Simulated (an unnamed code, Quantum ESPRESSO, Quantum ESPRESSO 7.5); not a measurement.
**Conductance against width: vacuum gaps between two Mo(110) faces**

Aim: how the conductance falls as the barrier grows, for vacuum gaps between two Mo(110) faces.

Program: Quantum ESPRESSO 7.5. Level of theory: plane-wave DFT, PBE, GBRV ultrasoft pseudopotentials (cross-check by the unnamed code with PAW datasets). Results are calculated unless marked as measured.

**1. Starting point**

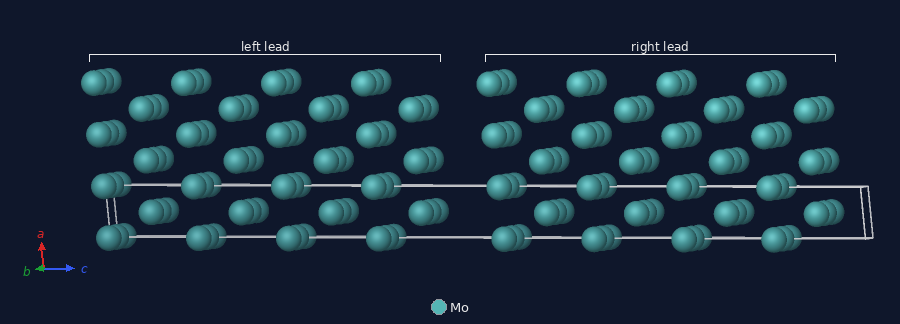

The cell as given, from the side, with the c axis across the page (molybdenum teal). 3×2×1 cells are drawn. Some periodic images of atoms are drawn too.

The cell holds 16 atoms: 16 Mo. Cell: a = 3.160 Å, b = 2.737 Å, c = 37.517 Å, α = 90.0°, β = 90.0°, γ = 54.7°. It derives from Mo. Regions: left lead, 8 atoms (8 Mo); right lead, 8 atoms (8 Mo). The structure is stacked along c, and the current runs across the ab planes.

Coordinates:

```cif
data_structure
_symmetry_space_group_name_H-M 'P 1'
_symmetry_Int_Tables_number 1
_cell_length_a 3.1600
_cell_length_b 2.7366
_cell_length_c 37.5169
_cell_angle_alpha 90.000
_cell_angle_beta 90.000
_cell_angle_gamma 54.736
_cell_volume 264.90
loop_
_atom_site_label
_atom_site_type_symbol
_atom_site_fract_x
_atom_site_fract_y
_atom_site_fract_z
_atom_site_occupancy
Mo1 Mo 0.00000 0.00000 0.00000 1
Mo2 Mo 0.50000 0.00000 0.05956 1
Mo3 Mo 0.00000 0.00000 0.11912 1
Mo4 Mo 0.50000 0.00000 0.17868 1
Mo5 Mo 0.00000 0.00000 0.23824 1
Mo6 Mo 0.50000 0.00000 0.29779 1
Mo7 Mo 0.00000 0.00000 0.35735 1
Mo8 Mo 0.50000 0.00000 0.41691 1
Mo9 Mo 0.00000 0.00000 0.52353 1
Mo10 Mo 0.50000 0.00000 0.58309 1
Mo11 Mo 0.00000 0.00000 0.64265 1
Mo12 Mo 0.50000 0.00000 0.70221 1
Mo13 Mo 0.00000 0.00000 0.76176 1
Mo14 Mo 0.50000 0.00000 0.82132 1
Mo15 Mo 0.00000 0.00000 0.88088 1
Mo16 Mo 0.50000 0.00000 0.94044 1
```

**2. SCF with pw.x, 4 Å**

One periodic cell holds a stretch of lead, the junction and more lead; the atoms stay as built.

j0.scf.in reads:

```
&control
  prefix = 'j0.scf'
  outdir = './out'
  pseudo_dir = './pseudo'
  calculation = 'scf'
  tprnfor = .true.
/
&system
  ibrav = 0
  nat = 16
  ntyp = 1
  ecutwfc = 40
  ecutrho = 200
  occupations = 'smearing'
  smearing = 'mv'
  degauss = 0.01
/
&electrons
  conv_thr = 1e-07
  mixing_beta = 0.25
  electron_maxstep = 120
  mixing_mode = 'local-TF'
/
ATOMIC_SPECIES
  Mo  95.9500  mo_pbe_v1.uspp.F.UPF
CELL_PARAMETERS angstrom
  3.16000000000000 0.00000000000000 0.00000000000000
  1.58000000000000 2.23445742854949 0.00000000000000
  0.00000000000000 0.00000000000000 37.51686142824235
ATOMIC_POSITIONS crystal
  Mo  0.000000000000 0.000000000000 0.000000000000
  Mo  0.500000000000 0.000000000000 0.059558751545
  Mo  0.000000000000 0.000000000000 0.119117503090
  Mo  0.500000000000 0.000000000000 0.178676254635
  Mo  0.000000000000 0.000000000000 0.238235006180
  Mo  0.500000000000 0.000000000000 0.297793757725
  Mo  0.000000000000 0.000000000000 0.357352509269
  Mo  0.500000000000 0.000000000000 0.416911260814
  Mo  0.000000000000 0.000000000000 0.523529987641
  Mo  0.500000000000 0.000000000000 0.583088739186
  Mo  0.000000000000 0.000000000000 0.642647490731
  Mo  0.500000000000 0.000000000000 0.702206242275
  Mo  0.000000000000 0.000000000000 0.761764993820
  Mo  0.500000000000 0.000000000000 0.821323745365
  Mo  0.000000000000 0.000000000000 0.880882496910
  Mo  0.500000000000 0.000000000000 0.940441248455
K_POINTS automatic
  9 11 1 0 0 0
```

Command:

```console
$ OMP_NUM_THREADS=1 mpirun -n 8 pw.x -nk 4 -in j0.scf.in > j0.scf.out
```

What it wrote:

```text
Program PWSCF v.7.5 starts
[citation notice left out]

     Parallel version (MPI & OpenMP), running on       8 processor cores
     Number of MPI processes:                 8
     Threads/MPI process:                     1

     MPI processes distributed on     1 nodes
[...]
Current dimensions of program PWSCF are:
     Max number of different atomic species (ntypx) = 10
     Max number of k-points (npk) =  40000
     Max angular momentum in pseudopotentials (lmaxx) =  4
     Message from routine setup:
     using ibrav=0 with symmetry is DISCOURAGED, use correct ibrav instead

     K-points division:     npool     =       4
     R & G space division:  proc/nbgrp/npool/nimage =       2
     Subspace diagonalization in iterative solution of the eigenvalue problem:
     a serial algorithm will be used

     Parallelization info
     --------------------
     sticks:   dense  smooth     PW     G-vecs:    dense   smooth      PW
     Min         199     160     57                42681    30502    6151
     Max         200     161     58                42720    30515    6162
     Sum         399     321    115                85401    61017   12313

     Using Slab Decomposition

     bravais-lattice index     =            0
     lattice parameter (alat)  =       5.9715  a.u.
     unit-cell volume          =    1787.6491 (a.u.)^3
     number of atoms/cell      =           16
     number of atomic types    =            1
     number of electrons       =       224.00
     number of Kohn-Sham states=          134
     kinetic-energy cutoff     =      40.0000  Ry
     charge density cutoff     =     200.0000  Ry
     scf convergence threshold =      1.0E-07
     mixing beta               =       0.2500
     number of iterations used =            8  local-TF  mixing
     Exchange-correlation= SLA  PW   PBE  PBE
                           (   1   4   3   4   0   0   0)

     celldm(1)=   5.971535  celldm(2)=   0.000000  celldm(3)=   0.000000
     celldm(4)=   0.000000  celldm(5)=   0.000000  celldm(6)=   0.000000

     crystal axes: (cart. coord. in units of alat)
               a(1) = (   1.000000   0.000000   0.000000 )
               a(2) = (   0.500000   0.707107   0.000000 )
               a(3) = (   0.000000   0.000000  11.872425 )

     reciprocal axes: (cart. coord. in units 2 pi/alat)
               b(1) = (  1.000000 -0.707107  0.000000 )
               b(2) = (  0.000000  1.414214  0.000000 )
               b(3) = (  0.000000  0.000000  0.084229 )

     PseudoPot. # 1 for Mo read from file:
     ./pseudo/mo_pbe_v1.uspp.F.UPF
     Pseudo is Ultrasoft + core correction, Zval = 14.0
     Generated by new atomic code, or converted to UPF format
     Using radial grid of  889 points,  6 beta functions with:
                l(1) =   0
                l(2) =   0
                l(3) =   1
                l(4) =   1
                l(5) =   2
                l(6) =   2
     Q(r) pseudized with  6 coefficients,  rinner =    1.000   1.000   1.000
                                                       1.000   1.000

     atomic species   valence    mass     pseudopotential
     Mo               14.00    95.95000     Mo( 1.00)

      4 Sym. Ops. (no inversion) found

   Cartesian axes

     site n.     atom                  positions (alat units)
         1        Mo     tau(   1) = (   0.0000000   0.0000000   0.0000000  )
         2        Mo     tau(   2) = (   0.5000000   0.0000000   0.7071068  )
         3        Mo     tau(   3) = (   0.0000000   0.0000000   1.4142136  )
         4        Mo     tau(   4) = (   0.5000000   0.0000000   2.1213203  )
         5        Mo     tau(   5) = (   0.0000000   0.0000000   2.8284271  )
         6        Mo     tau(   6) = (   0.5000000   0.0000000   3.5355339  )
         7        Mo     tau(   7) = (   0.0000000   0.0000000   4.2426407  )
         8        Mo     tau(   8) = (   0.5000000   0.0000000   4.9497475  )
         9        Mo     tau(   9) = (   0.0000000   0.0000000   6.2155703  )
        10        Mo     tau(  10) = (   0.5000000   0.0000000   6.9226770  )
        11        Mo     tau(  11) = (   0.0000000   0.0000000   7.6297838  )
        12        Mo     tau(  12) = (   0.5000000   0.0000000   8.3368906  )
        13        Mo     tau(  13) = (   0.0000000   0.0000000   9.0439974  )
        14        Mo     tau(  14) = (   0.5000000   0.0000000   9.7511042  )
        15        Mo     tau(  15) = (   0.0000000   0.0000000  10.4582109  )
        16        Mo     tau(  16) = (   0.5000000   0.0000000  11.1653177  )

     number of k points=    50  Marzari-Vanderbilt smearing, width (Ry)=  0.0100
                       cart. coord. in units 2pi/alat
        k(    1) = (   0.0000000   0.0000000   0.0000000), wk =   0.0202020
        k(    2) = (   0.0000000   0.1285649   0.0000000), wk =   0.0404040
        k(    3) = (   0.0000000   0.2571297   0.0000000), wk =   0.0404040
        k(    4) = (   0.0000000   0.3856946   0.0000000), wk =   0.0404040
        k(    5) = (   0.0000000   0.5142595   0.0000000), wk =   0.0404040
        k(    6) = (   0.0000000   0.6428243   0.0000000), wk =   0.0404040
        k(    7) = (   0.1111111  -0.0785674   0.0000000), wk =   0.0404040
        k(    8) = (   0.1111111   0.0499974   0.0000000), wk =   0.0404040
        k(    9) = (   0.1111111   0.1785623   0.0000000), wk =   0.0404040
        k(   10) = (   0.1111111   0.3071272   0.0000000), wk =   0.0404040
[...]
k(   50) = (   0.4444444  -0.4428345   0.0000000), wk =   0.0404040

     Dense  grid:    85401 G-vectors     FFT dimensions: (  27,  24, 320)

     Smooth grid:    61017 G-vectors     FFT dimensions: (  25,  24, 288)

     Estimated max dynamical RAM per process >     202.71 MB

     Estimated total dynamical RAM >       1.52 GB

     Check: negative core charge=   -0.000002

     Initial potential from superposition of free atoms

     starting charge     223.9830, renormalised to     224.0000
     Starting wfcs are  208 randomized atomic wfcs

     total cpu time spent up to now is        9.9 secs

     per-process dynamical memory:   176.1 Mb

     Self-consistent Calculation

     iteration #  1     ecut=    40.00 Ry     beta= 0.25
     Davidson diagonalization with overlap
     ethr =  1.00E-02,  avg # of iterations =  2.0

     total cpu time spent up to now is       28.5 secs

     total energy              =   -2229.39524828 Ry
     estimated scf accuracy    <      12.74002360 Ry

     iteration #  2     ecut=    40.00 Ry     beta= 0.25
[...]
18.4623  18.4689  18.5370  18.5513  18.5642  18.5766  18.5905  18.5945
    18.6042  18.6645  18.8112  18.8153  18.9427  18.9511  18.9544  18.9808
    19.1118  19.4128  19.4146  19.4838  19.7048  19.7977  20.1525  20.1634
    20.2268  20.2395  20.2962  20.4443  20.4741  20.6275  20.7292  20.7296
    20.8690  20.9175  21.0437  21.0837  21.1001  21.1280

          k = 0.0000 0.2571 0.0000 (  7543 PWs)   bands (ev):

   -41.2720 -41.2714 -41.2565 -41.2431 -41.2262 -41.2076 -41.1844 -41.1549
   -41.1282 -41.1078 -41.0872 -41.0663 -41.0512 -41.0448 -41.0413 -41.0343
   -15.8499 -15.8245 -15.7779 -15.7139 -15.6354 -15.5466 -15.4516 -15.3451
   -15.2488 -15.1989 -15.1940 -15.1748 -15.1668 -15.1466 -15.1120 -15.1048
   -15.0745 -15.0707 -15.0491 -15.0354 -15.0314 -15.0296 -14.9927 -14.9916
   -14.9803 -14.9301 -14.9287 -14.9284 -14.9201 -14.9173 -14.9139 -14.9093
   -14.9056 -14.8961 -14.8871 -14.8672 -14.8491 -14.8467 -14.8185 -14.8078
   -14.7765 -14.7661 -14.7561 -14.7481 -14.7443 -14.7113 -14.6670 -14.6352
    14.0739  14.1817  14.3449  14.5902  14.8408  15.1728  15.4319  15.5585
    15.6237  15.7072  15.7663  15.8454  15.9347  15.9754  16.1469  16.2532
    17.4940  17.5203  17.6155  17.6159  17.7604  17.8146  17.8480  17.9710
    18.0338  18.0410  18.0689  18.0723  18.1225  18.1284  18.2119  18.2309
    18.3165  18.4225  18.4339  18.4375  18.4407  18.4874  18.5463  18.5481
    18.5619  18.6499  18.6866  18.7030  18.7835  18.7887  18.7973  18.8516
    19.0570  19.2595  19.3739  19.5043  19.5373  19.5610  19.5946  19.7764
    19.8048  19.8283  19.8484  19.8818  19.9267  19.9823  20.0821  20.1086
    20.2024  20.2200  20.2500  20.2616  20.3222  20.4890

          k = 0.0000 0.3857 0.0000 (  7550 PWs)   bands (ev):

   -41.2026 -41.2022 -41.1870 -41.1752 -41.1600 -41.1431 -41.1216 -41.0943
   -41.0696 -41.0513 -41.0324 -41.0129 -40.9981 -40.9908 -40.9888 -40.9842
   -15.7347 -15.7135 -15.6741 -15.6210 -15.5582 -15.4937 -15.4467 -15.4391
   -15.4286 -15.4067 -15.4060 -15.3943 -15.3916 -15.3786 -15.3758 -15.3397
   -15.3343 -15.3144 -15.2851 -15.2491 -15.2111 -15.2105 -15.2099 -15.1790
   -15.1782 -15.1725 -15.1663 -15.1650 -15.1620 -15.1587 -15.1374 -15.1120
   -15.0759 -15.0599 -15.0151 -15.0012 -14.9729 -14.9326 -14.9185 -14.9003
   -14.8799 -14.8718 -14.8665 -14.8384 -14.7701 -14.7121 -14.6683 -14.6377
    14.9139  15.0191  15.1808  15.4116  15.6122  15.6469  15.6898  15.8090
    15.9291  15.9843  16.1406  16.1948  16.3218  16.3364  16.3475  16.3682
    16.3708  16.3964  16.4178  16.4401  16.5032  16.7535  17.0027  17.2855
    17.3615  17.4068  17.5152  17.6955  17.7071  17.7829  17.9477  18.0905
    18.2157  18.2543  18.4134  18.5041  18.6176  18.8540  18.9919  19.3662
    19.4787  19.4931  19.6071  19.6247  19.6548  19.6741  19.6847  19.7216
    19.7459  19.7854  19.7907  19.7947  19.8504  19.8995  20.0373  20.1977
    20.3442  20.3592  20.4723  20.4914  20.4920  20.5522  20.6419  20.6981
    20.9739  21.0558  21.0593  21.0721  21.1635  21.1703

          k = 0.0000 0.5143 0.0000 (  7610 PWs)   bands (ev):

   -41.1383 -41.1381 -41.1224 -41.1121 -41.0985 -41.0832 -41.0634 -41.0379
   -41.0154 -40.9990 -40.9818 -40.9637 -40.9496 -40.9407 -40.9390 -40.9373
   -15.7584 -15.7576 -15.7380 -15.7197 -15.6964 -15.6704 -15.6386 -15.6266
   -15.6109 -15.6030 -15.5804 -15.5719 -15.5501 -15.5476 -15.5376 -15.4662
   -15.4603 -15.4399 -15.4134 -15.4119 -15.4097 -15.4091 -15.4071 -15.3985
   -15.3820 -15.3724 -15.3317 -15.3258 -15.2852 -15.2529 -15.2306 -15.1768
   -15.1631 -15.1303 -15.0866 -15.0762 -15.0450 -15.0120 -14.9937 -14.9916
   -14.9831 -14.9764 -14.9096 -14.8310 -14.7655 -14.7104 -14.6690 -14.6400
    14.9774  15.0752  15.0882  15.1402  15.2312  15.2319  15.2732  15.3669
    15.3669  15.4437  15.5128  15.5438  15.6659  15.7062  15.7666  15.8995
    15.9044  16.0174  16.0820  16.0992  16.2712  16.3190  16.3438  16.6530
    16.9431  16.9551  17.0575  17.2482  17.3901  17.5181  17.7285  17.8504
    18.2592  18.2626  18.6124  18.7044  19.1831  19.2277  19.4682  19.7458
    19.8530  20.1306  20.1474  20.2858  20.3192  20.3428  20.5896  20.6057
    20.7343  20.8252  20.8712  20.8911  21.0996  21.2639  21.2864  21.3409
    21.4725  21.4860  21.5373  21.6484  21.6835  21.7938  21.9075  22.0212
    22.0834  22.1429  22.2099  22.5007  22.5490  22.5675

          k = 0.0000 0.6428 0.0000 (  7638 PWs)   bands (ev):

   -41.0998 -41.0996 -41.0836 -41.0742 -41.0616 -41.0474 -41.0285 -41.0042
   -40.9831 -40.9678 -40.9516 -40.9344 -40.9210 -40.9116 -40.9087 -40.9082
   -15.9501 -15.9480 -15.9285 -15.9041 -15.8735 -15.8394 -15.7981 -15.7526
   -15.7081 -15.6680 -15.6321 -15.5986 -15.5761 -15.5649 -15.5626 -15.5473
   -15.5414 -15.5401 -15.5340 -15.5301 -15.5133 -15.4984 -15.4825 -15.4483
   -15.4444 -15.4029 -15.3856 -15.3555 -15.3148 -15.2999 -15.2452 -15.2374
   -15.1977 -15.1532 -15.1469 -15.1109 -15.0775 -15.0615 -15.0570 -15.0482
   -15.0407 -14.9821 -14.9009 -14.8251 -14.7622 -14.7092 -14.6694 -14.6414
    14.6869  14.7061  14.7568  14.7754  14.7933  14.8577  14.8845  14.9392
    14.9995  15.0476  15.1404  15.1949  15.2492  15.3531  15.4274  15.4683
    15.5437  15.6405  15.6813  15.7787  15.9228  15.9438  16.1294  16.5804
    16.6875  16.8049  17.0004  17.0051  17.2782  17.5599  17.6205  18.0400
    18.0450  18.5094  18.7014  19.0645  19.2172  19.6224  19.9677  20.1840
    20.2291  20.2702  20.3823  20.3969  20.4667  20.6444  20.8101  20.8836
    20.9855  21.1483  21.2136  21.3651  21.4417  21.5868  21.6418  21.7504
    21.9362  22.1932  22.2871  22.8043  22.8343  22.9245  23.2170  23.2958
    23.3549  23.5372  23.5693  23.5724  23.7209  23.7426

[...]
the Fermi energy is    19.9305 ev

!    total energy              =   -2229.26525128 Ry
     estimated scf accuracy    <       0.00000008 Ry
     smearing contrib. (-TS)   =      -0.00024999 Ry
     internal energy E=F+TS    =   -2229.26500129 Ry

     The total energy is F=E-TS. E is the sum of the following terms:
     one-electron contribution =    -982.95472190 Ry
     hartree contribution      =     620.12515672 Ry
     xc contribution           =    -309.35953675 Ry
     ewald contribution        =   -1557.07589935 Ry

     convergence has been achieved in  13 iterations

     negative rho (up, down):  3.381E-05 0.000E+00

     Forces acting on atoms (cartesian axes, Ry/au):

     atom    1 type  1   force =     0.00000000    0.00000000   -0.00022668
     atom    2 type  1   force =     0.00000000    0.00000000    0.00024567
     atom    3 type  1   force =     0.00000000    0.00000000   -0.00029037
     atom    4 type  1   force =     0.00000000    0.00000000   -0.00040910
     atom    5 type  1   force =     0.00000000    0.00000000    0.00036918
     atom    6 type  1   force =     0.00000000    0.00000000    0.00065613
     atom    7 type  1   force =     0.00000000    0.00000000    0.02024048
     atom    8 type  1   force =     0.00000000    0.00000000    0.00377825
     atom    9 type  1   force =     0.00000000    0.00000000   -0.00378729
     atom   10 type  1   force =     0.00000000    0.00000000   -0.02024497
     atom   11 type  1   force =     0.00000000    0.00000000   -0.00065934
     atom   12 type  1   force =     0.00000000    0.00000000   -0.00036688
     atom   13 type  1   force =     0.00000000    0.00000000    0.00041304
     atom   14 type  1   force =     0.00000000    0.00000000    0.00029356
     atom   15 type  1   force =     0.00000000    0.00000000   -0.00024203
     atom   16 type  1   force =     0.00000000    0.00000000    0.00023037

     Total force =     0.029155     Total SCF correction =     0.001105

[...]
=------------------------------------------------------------------------------=
   JOB DONE.
=------------------------------------------------------------------------------=
```

The job ended after 4.4 min (8 MPI ranks of Arm Neoverse V2, shared host; peak memory 1.9 GiB).

This step gave:

- free energy: -30330.6989 eV
- Fermi energy: 19.93 eV

The run needed 13 iterations to bring the estimated error under 1e-07 Ry; the largest force on any atom, held or free, is 0.52 eV/Å.

[end of part 1 of 5]

[Logs are printed without paths, hosts, clocks, repeated set-up lines and the standing remarks that a program may print on its own settings, such as how far it seeks lower states.]

[Hosts, paths, dates, database ids (printed as entryN), source tags and the programs' standing remarks are cut or masked in the printed files.]

[Maps of the electrostatic potential energy from the unnamed code leave out the sawtooth potential of an applied field or a dipole correction, so their vacuum need not be flat; planar profiles and work functions include it.]
